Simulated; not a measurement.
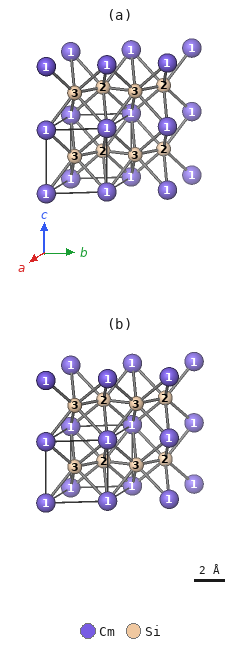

The structure of crystalline CmSi2 (built on the AlB2 type) (coarse preliminary run) before (top) and after (bottom) a relaxation, at one scale.

A ball-and-stick model of the cell of the calculation, repeated 1 × 2 × 2 with one cell outlined, seen slightly off an axis.

Level of theory: DFT PBEsol, scalar-relativistic, plane waves, PAW.

Input
```yaml
crystal:
  lattice:
    - [4.1390825525, 0.0, 0.0]
    - [-2.0695412763, 3.5845506388, 0.0]
    - [0.0, 0.0, 4.4816415645]
  atoms:
    - { symbol: Cm, position: [0.0, 0.0, 0.0], spin: 7.31 }
    - { symbol: Si, position: [0.3333333333, 0.6666666667, 0.5] }
    - { symbol: Si, position: [0.6666666667, 0.3333333333, 0.5] }
basis:
  ecutwfc: 420
  ecutrho_ratio: 4
kpoints:
  mp_grid: { grid: [6, 6, 4] }
hamiltonian:
  xc: pbesol
scf:
  occupations: { method: gaussian, width: 0.05 }
  lower_state_search: "off"
output:
  forces: true
  stress: true
  eigenvalues: true
  populations: true
magnetization:
  spin_polarized: true
relax:
  f_tol: 0.04
  max_steps: 40
  cell: { stress_tol: 0.4, fix: [volume] }
checkpoint:
  read: start.run
  write: ck
  compress: false
  write_wavefunctions: false
  write_every: 100000
```

Summarise the run.

Answer. After 2 accepted moves (3 points after the start) the energy has fallen by 13.6 meV per atom. All forces vanish by symmetry, so only the cell relaxes. Pressure: −10.47 GPa at the start and −11.22 GPa at the end. At 1 point the geometry stayed and the basis and grid were re-selected for the new cell (energy shift of less than 0.05 meV per atom at most each time). The atoms keep their places relative to the cell (all moves are under 0.005 Å). The drawn cell changes at constant volume: a = b 4.139 → 4.216 Å (+1.9 %), c 4.482 → 4.320 Å (−3.6 %). Among the contacts that change: Si2–Si3 2.390 → 2.434 Å, Cm1–Si2 3.276 → 3.254 Å. The space group stays P6/mmm (No. 191). The run may lie on a higher electronic state than the lowest, so the end point isn't shown to be the ground-state structure. The run took about 15 core-seconds on a shared host.
